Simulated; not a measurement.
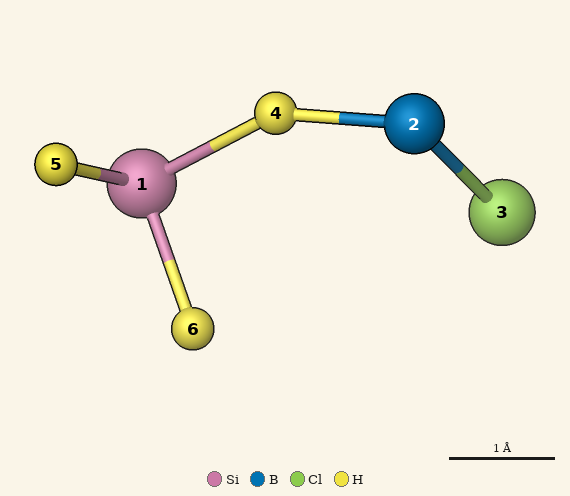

The species has charge −1 and is a spin singlet. Computed geometry: PBE0-D4/def2-TZVPD optimisation. No frequency run is at hand to confirm it as a minimum.

**Describe the coordination of atom 1.**

Si1 has 3 neighbours (H4 at 1.66, H5 at 1.54, H6 at 1.53 Å); the arrangement is trigonal pyramidal.

**What is the geometry at B2?**

B2 has 2 neighbours (Cl3 at 1.82, H4 at 1.40 Å); the arrangement is bent.

**What is the dihedral angle Cl3–B2–H4–Si1?**

37° in size, that is gauche.

The PBE0-D4/def2-TZVPD run behind this (6 atoms in its input) took 27 s of wall time on 2 threads of Arm Neoverse V2. The host was shared with other jobs. The program was a development build.
